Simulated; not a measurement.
# Band structure of BN

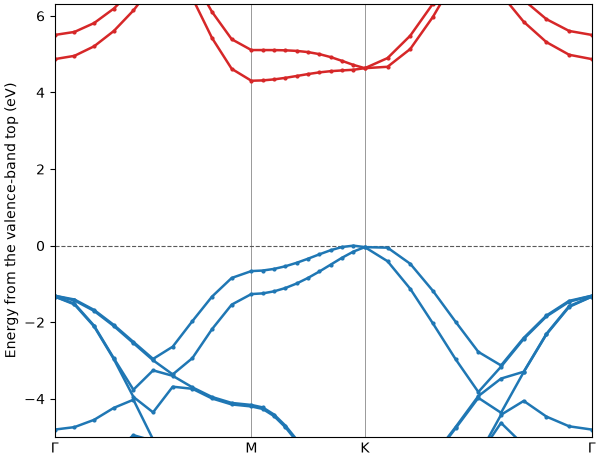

Two layers of BN; a = 2.488 Å in the plane. The bands below were calculated with the LDA functional (a plane-wave cutoff of 420 eV and 9 × 9 × 1 k-points). Dots are the computed points. Zero is the top of the valence band.

On the lines shown, the highest filled state is between K and M (about 10 % of the way from K), the lowest empty one at M. That makes an indirect gap of 4.31 eV. Vertical transitions start at 4.59 eV, between K and M (about 10 % of the way from K). Gaps from LDA tend to fall short of measured ones, often by a third or more.

Run time: 1.5 s on 4 threads of Arm Neoverse V1, shared host (SCF and bands, LDA, BN, 4 atoms, k-mesh 9×9×1, cutoff 420 eV).
